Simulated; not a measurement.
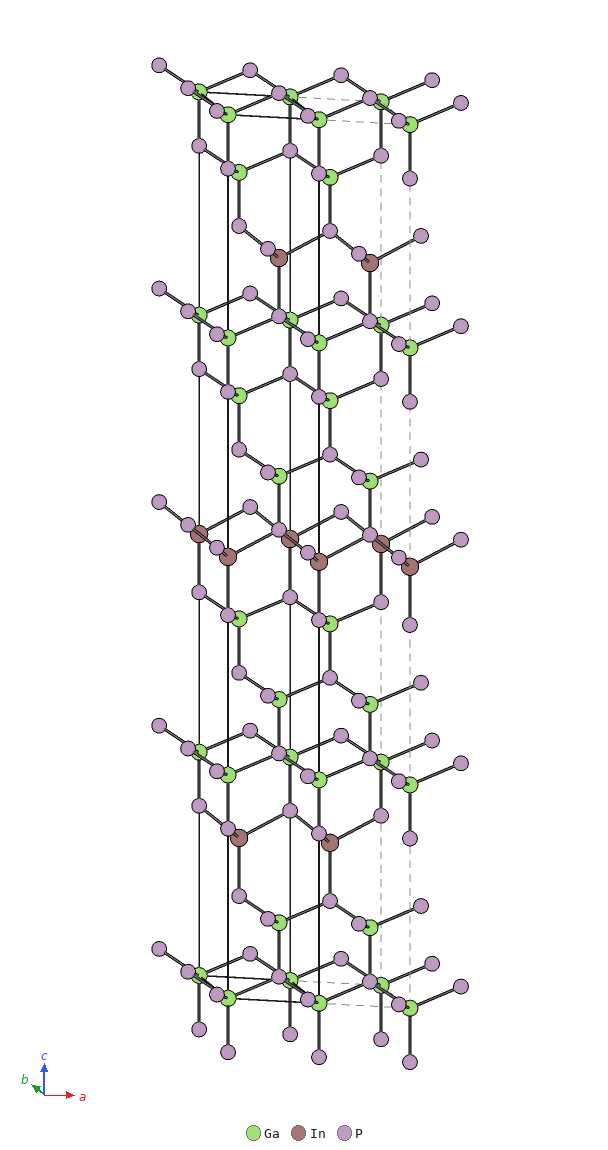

Crystal structure, ball-and-stick style, seen slightly off an axis. A 2×1×1 array of cells is drawn; the conventional unit cell has the solid edges. Some neighbours outside the box are added.

InGa₃P₄, space group R3m (No. 160), a = 3.93 Å, b = 3.93 Å, c = 38.69 Å, α = 90.00°, β = 90.00°, γ = 120.00°.

Electronic-structure method: difference of finished runs, DFT, r2SCAN, plane waves, PAW. Parameters: plane-wave cutoff 500 eV.

Metal or not?

Answer. A semiconductor at this level, with a gap of 1.45 eV.

It goes back to a structure type filled with these elements by a generator (whether the compound takes this form wasn't checked). Earlier steps of the study, as a rule a relaxation of our own, may have changed the cell and positions, so they can lie some per cent off the listed ones. An electronic-structure calculation with the program was run on it.
